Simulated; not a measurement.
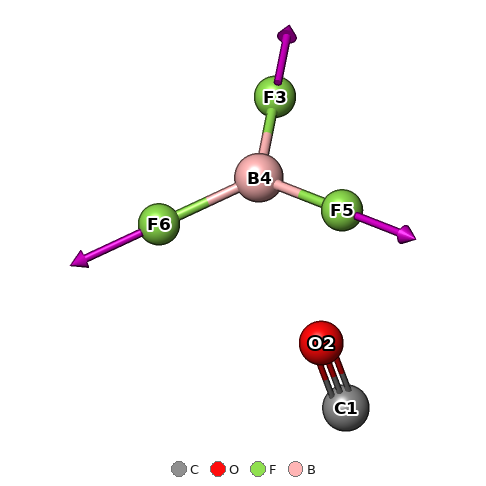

The arrows show one normal mode. Harmonic vibrations computed with RKS PBE0-D4/def2-TZVP at a stationary point of the same level.

Question: Describe the motion.

Answer: Mostly in-phase stretching of 3 B–F bonds.

Question: Estimate its harmonic wavenumber.

Answer: 895 cm⁻¹; it is mode 9 of 12 counted from the lowest.

Timing: the PBE0-D4/def2-TZVP vibrational analysis behind this (6 atoms in its input) took 35 s of wall time on 4 threads of Intel Xeon Platinum 8488C. The host was shared, so the time is rough. The program was a development build.
